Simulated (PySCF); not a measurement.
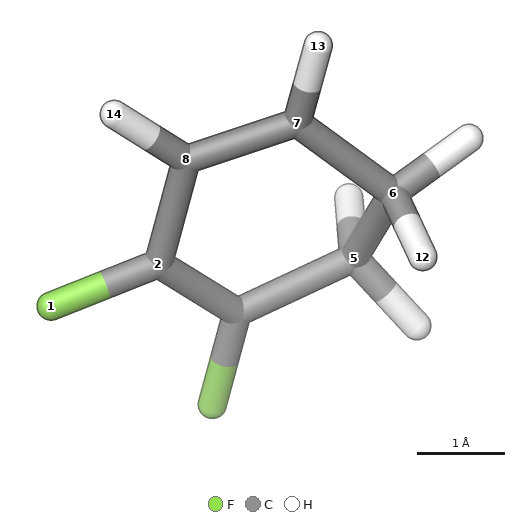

**Figure 1.** The structure as given in the input (stick view, seen at a tilt; atoms are numbered from 1 in the order of the input).

# NMR shielding calculation of C6H6F2

The run: NMR shielding calculation of C6H6F2, SMILES FC1=C(F)CCC=C1. Method and program: GIAO PBE0/pcSseg-1 NMR shielding, non-relativistic, gas phase (PySCF 2.14.0).

The geometry comes from this level: PBE0-D3(BJ)/def2-SVP. It belongs to a series of runs on one base structure; here: constitutional isomer. Figures and captions count atoms from 1; the log counts them from 0 in places.

**Input**
```
{"job": {"kind": "nmr", "xc": "PBE0", "basis": "pcSseg-1"}, "charge": 0, "multiplicity": 1}
F      2.419653     1.472324    -0.388537
C      1.293365     0.772031    -0.259170
C      0.085146     1.346869    -0.362355
F     -0.058379     2.642627    -0.625346
C     -1.160276     0.524139    -0.315426
C     -0.972479    -0.713831     0.558325
C      0.348254    -1.390440     0.318618
C      1.418535    -0.660387    -0.033886
H     -1.431009     0.233527    -1.349784
H     -1.987107     1.145075     0.060672
H     -1.810036    -1.410900     0.409434
H     -1.008859    -0.417094     1.625913
H      0.445965    -2.462253     0.508252
H      2.412405    -1.097662    -0.155851
```

The first line tells a small driver script what to run in PySCF; the rest is the geometry in Å.

Machine: 1 CPU thread, shared host.

Launched with:
```bash
OMP_NUM_THREADS=1 python <driver script> task.json out
```

**What the program printed**
```
coarse grid: 12408 points
cycle   1  E = -431.2564570702  dE =  1.271e+00  |g| = 5.847e-01  |ddm| = 3.502e+00
cycle   2  E = -431.2110344506  dE =  4.542e-02  |g| = 8.024e-01  |ddm| = 1.048e+00
cycle   3  E = -431.3157359286  dE = -1.047e-01  |g| = 9.791e-02  |ddm| = 6.530e-01
cycle   4  E = -431.3174480512  dE = -1.712e-03  |g| = 4.424e-02  |ddm| = 1.137e-01
cycle   5  E = -431.3178975047  dE = -4.495e-04  |g| = 1.044e-02  |ddm| = 4.221e-02
cycle   6  E = -431.3179174368  dE = -1.993e-05  |g| = 4.846e-03  |ddm| = 1.306e-02
cycle   7  E = -431.3179231190  dE = -5.682e-06  |g| = 6.280e-04  |ddm| = 4.757e-03
final grid: 122688 points
cycle   8  E = -431.3793320913  dE = -3.892e-05  |g| = 7.652e-03  |ddm| = 3.011e-02
cycle   9  E = -431.3793208170  dE =  1.127e-05  |g| = 1.111e-02  |ddm| = 1.540e-02
cycle  10  E = -431.3793454570  dE = -2.464e-05  |g| = 1.033e-03  |ddm| = 9.176e-03
cycle  11  E = -431.3793456421  dE = -1.851e-07  |g| = 2.252e-04  |ddm| = 9.867e-04
cycle  12  E = -431.3793456505  dE = -8.427e-09  |g| = 6.303e-05  |ddm| = 1.959e-04
cycle  13  E = -431.3793456511  dE = -6.413e-10  |g| = 3.212e-05  |ddm| = 6.954e-05
cycle  14  E = -431.3793456514  dE = -2.341e-10  |g| = 7.303e-06  |ddm| = 3.159e-05
```

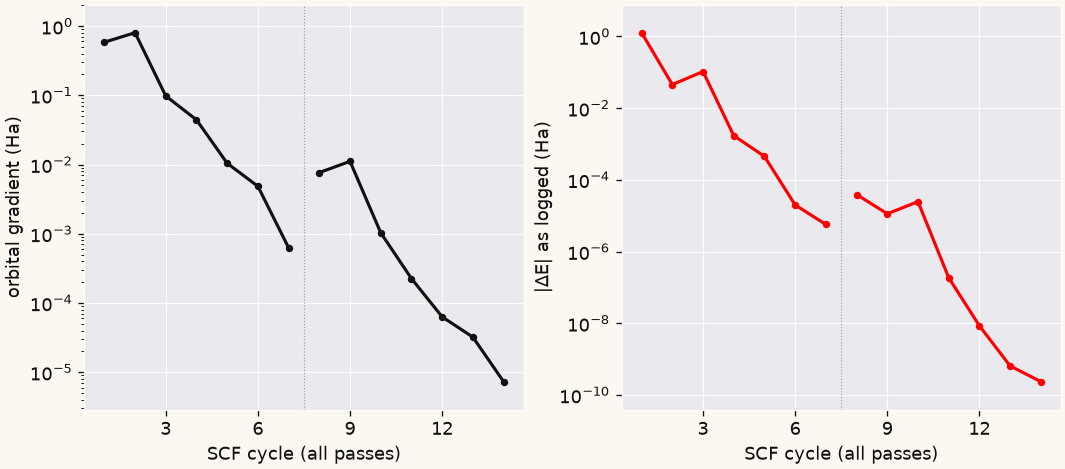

**Figure 2.** Convergence of the self-consistent field: orbital gradient and size of the energy change against the SCF cycle. The dotted line marks the change from a coarse to the final integration grid. The first 7 cycles use a coarse grid, the final grid takes over at cycle 8, and the field converges after 14 cycles in all.

```
converged SCF energy = -431.3793456514

GIAO shielding tensors (ppm)
atom      isotropic    diamagn.    paramagn.     s11        s22        s33       span
  0 F      332.269     472.561    -140.292    260.108    307.096    429.602    169.494
  1 C       36.896     251.356    -214.460    -30.704     56.927     84.465    115.169
  2 C       34.134     253.080    -218.946    -32.983     52.393     82.993    115.976
  3 F      312.322     470.992    -158.670    248.417    265.941    422.608    174.190
  4 C      157.317     249.355     -92.038    142.582    159.236    170.134     27.553
  5 C      157.650     246.948     -89.298    145.077    159.901    167.972     22.895
  6 C       54.460     256.316    -201.856    -49.798     56.260    156.918    206.716
  7 C       54.005     256.257    -202.252    -53.420     69.756    145.680    199.100
  8 H       28.564      29.219      -0.655     24.267     27.460     33.964      9.697
  9 H       29.193      29.003       0.190     25.256     27.996     34.327      9.071
 10 H       29.214      29.262      -0.048     25.129     27.469     35.043      9.914
 11 H       28.856      29.267      -0.411     24.574     27.144     34.851     10.277
 12 H       25.603      30.102      -4.499     23.669     26.034     27.108      3.439
 13 H       25.210      29.398      -4.188     23.697     24.517     27.415      3.718
```

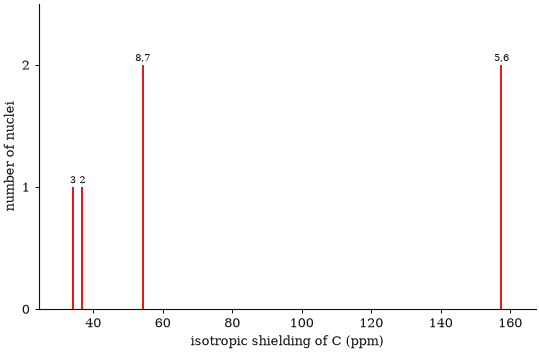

**Figure 3.** Isotropic shieldings of the carbon nuclei in this fixed geometry, labelled by atom number; shielding grows to the right, so chemical shift grows to the left. The least shielded is C3 (34.1 ppm), the most shielded C6 (157.7 ppm).

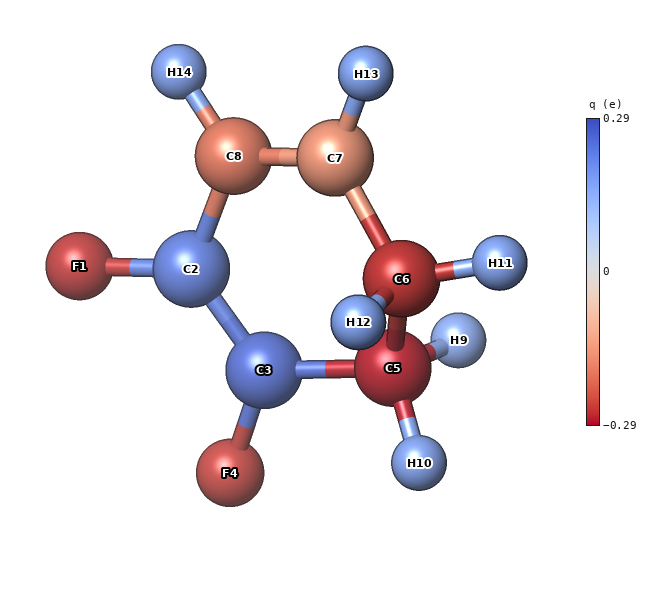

**Figure 4.** IAO charges, as the colour of each atom (ball-and-stick view, seen at a tilt; atoms are numbered from 1 in the order of the input). By element: F −0.26 to −0.25, C −0.28 to +0.24 and H +0.15 to +0.17 e.

**Results in brief**

- outcome: converged
- total energy: −431.379346 hartree
- HOMO: −6.26 eV
- LUMO: −0.95 eV
- dipole moment: 2.92 D
- isotropic shielding, F: 312.3 to 332.3 ppm
- isotropic shielding, C: 34.1 to 157.7 ppm
- isotropic shielding, H: 25.2 to 29.2 ppm
- wall time: 36 s
- peak memory: 1 GiB

Hardware used: one thread of Arm Neoverse N1. The machine was shared with other jobs.
